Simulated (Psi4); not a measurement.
# SrO (SMILES [O][Sr]) at BP86/def2-SVP (core potential, ints tolerance 1e-10, sweep point 5)

What is the vertical ionisation energy of SrO at BP86/def2-SVP (core potential, ints tolerance 1e-10, sweep point 5)? 

The calculation is run with Psi4 1.11.

4 further runs of the same task are left out: 4 set aside as unsound or not needed.

### 1 The molecule

SrO: 2 atoms, total charge 0, spin state singlet. As SMILES, `[O][Sr]`. The coordinates come from a PBE0-D4/def2-TZVP relaxation.

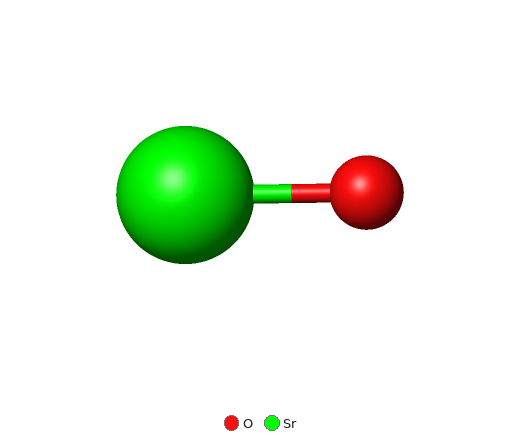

Viewed from a chosen angle; oxygen red, strontium green.

### 2 The energy at BP86/def2-SVP (core potential, ints tolerance 1e-10, sweep point 5)

The input, calc.inp:

```
memory 1600 MB

molecule molecule1 {
  0 1
  O      0.000000     0.000000     0.045510
  Sr     0.000000     0.000000     1.957660
  symmetry c1
}

set globals {
  basis def2-SVP
  puream true
  scf_type direct
  dft_radial_points 99
  dft_spherical_points 590
  ints_tolerance 1e-10
  maxiter 60
}

energy("bp86")
print_variables()
```

Command:

```
$ psi4 -i calc.inp -o calc.out -n 1
```

calc.out, shortened:

```text
[...]
    !!!  WARNING: ECP capability is in beta. Please check occupations closely.  !!!
[...]
  Running in c1 symmetry.
[...]
  Nuclear repulsion =   22.139568994901030
[...]
  Multiplicity = 1
[...]
  Nalpha       = 9
  Nbeta        = 9
[...]
    Number of basis functions: 37
[...]
   @DF-RKS iter   1:  -105.23814030597535    3.25804e-01   3.10289e-02 DIIS/ADIIS
[...]
   @RKS iter  12:  -105.88534012061338   -1.22202e-09   7.45288e-07 DIIS
[...]
    Orbital Energies [Eh]
    ---------------------
    Doubly Occupied:
       1A    -18.641586     2A     -1.437985     3A     -0.809670
       4A     -0.772996     5A     -0.772996     6A     -0.596872
       7A     -0.151097     8A     -0.151097     9A     -0.138414
[...]
  @RKS Final Energy:  -105.88534012061338
   => Energetics <=
    Nuclear Repulsion Energy =             22.1395689949010297
    One-Electron Energy =                -199.7872271592531774
    Two-Electron Energy =                  84.8152640502150490
    DFT Exchange-Correlation Energy =     -13.0529460064762795
    Empirical Dispersion Energy =           0.0000000000000000
    VV10 Nonlocal Energy =                  0.0000000000000000
    Total Energy =                       -105.8853401206133782
[...]
 Multipole Moments:
 ------------------------------------------------------------------------------------
     Multipole            Electronic (a.u.)      Nuclear  (a.u.)        Total (a.u.)
 ------------------------------------------------------------------------------------
 L = 1.  Multiply by 2.5417464519 to convert [e a0] to [Debye]
 Dipole X            :          0.0000000            0.0000000            0.0000000
 Dipole Y            :         -0.0000000            0.0000000           -0.0000000
 Dipole Z            :         21.7439499          -18.8946732            2.8492767
 Magnitude           :                                                    2.8492767
[...]
```

It took 5.4 s on 1 thread of Intel Xeon at 2.70GHz, shared host; peak memory 0.31 GiB.

### 3 The doublet cation

The input, calc.in:

```
memory 1.6 GB

molecule {
  1 2
  O      0.000000     0.000000     0.045510
  Sr     0.000000     0.000000     1.957660
  symmetry c1
}

set {
  reference            uks
  puream               true
  scf_type             direct
  dft_radial_points    99
  dft_spherical_points 590
  ints_tolerance       1e-10
  maxiter              100
}

e, wfn = energy("bp86/def2-SVP", return_wfn=True)
print_variables()
```

Command:

```
$ psi4 -n 1 calc.in calc.out
```

calc.out, shortened:

```text
[...]
    !!!  WARNING: ECP capability is in beta. Please check occupations closely.  !!!
[...]
  Running in c1 symmetry.
[...]
  Nuclear repulsion =   22.139568994901030
[...]
  Multiplicity = 2
[...]
  Nalpha       = 9
  Nbeta        = 8
[...]
    Number of basis functions: 37
[...]
   @DF-UKS iter   1:  -105.44898083857237    1.14964e-01   1.61830e-02 ADIIS/DIIS
[...]
   @UKS iter  11:  -105.62383299147463   -8.98126e-10   2.46971e-07 DIIS
[...]
   @S^2 Observed:                7.531411746E-01
[...]
    Orbital Energies [Eh]
    ---------------------
    Alpha Occupied:
       1A    -18.983155     2A     -1.729540     3A     -1.125404
       4A     -1.053496     5A     -1.053496     6A     -0.926980
       7A     -0.503213     8A     -0.456443     9A     -0.456443
    Alpha Virtual:
      10A     -0.264207    11A     -0.216631    12A     -0.216623
      13A     -0.195918    14A     -0.195918    15A     -0.190085
      16A     -0.137915    17A     -0.137915    18A     -0.083244
      19A     -0.059941    20A     -0.043620    21A     -0.043604
      22A     -0.043545    23A     -0.043545    24A     -0.029700
      25A      0.044679    26A      0.044679    27A      0.119223
[...]
  @UKS Final Energy:  -105.62383299147463
   => Energetics <=
    Nuclear Repulsion Energy =             22.1395689949010297
    One-Electron Energy =                -194.4471771314564990
    Two-Electron Energy =                  79.4797068601236560
    DFT Exchange-Correlation Energy =     -12.7959317150428156
    Empirical Dispersion Energy =           0.0000000000000000
    VV10 Nonlocal Energy =                  0.0000000000000000
    Total Energy =                       -105.6238329914746288
[...]
 Multipole Moments:
 ------------------------------------------------------------------------------------
     Multipole            Electronic (a.u.)      Nuclear  (a.u.)        Total (a.u.)
 ------------------------------------------------------------------------------------
 L = 1.  Multiply by 2.5417464519 to convert [e a0] to [Debye]
 Dipole X            :          0.0000000            0.0000000            0.0000000
 Dipole Y            :          0.0000000            0.0000000            0.0000000
 Dipole Z            :         21.1218238          -18.8946732            2.2271506
 Magnitude           :                                                    2.2271506
[...]
```

Run time: 7.8 s. Hardware: 1 thread of Intel Xeon at 2.70GHz, shared host; peak memory 0.31 GiB.

### 4 Summary of results

At BP86/def2-SVP (core potential, ints tolerance 1e-10, sweep point 5):

| quantity | value |
| --- | --- |
| singlet SrO: total energy | -105.88534 Eh |
| singlet SrO: dipole moment | 7.24 D |
| singlet SrO: HOMO energy | -3.77 eV |
| singlet SrO: LUMO energy | -2.15 eV |
| singlet SrO: HOMO–LUMO gap | 1.62 eV |
| doublet cation: total energy | -105.62383 Eh |
| doublet cation: HOMO energy (highest over α and β) | -11.85 eV |
| doublet cation: LUMO energy (lowest over α and β) | -10.73 eV |
| doublet cation: ⟨S²⟩ | 0.753 |
| vertical ionisation energy (to the doublet cation) | 7.116 eV |

**Reading.** Removing an electron at fixed nuclei costs 7.12 eV (164 kcal/mol). The negative HOMO energy of the first species, 3.77 eV, lies 3.35 eV below that difference.
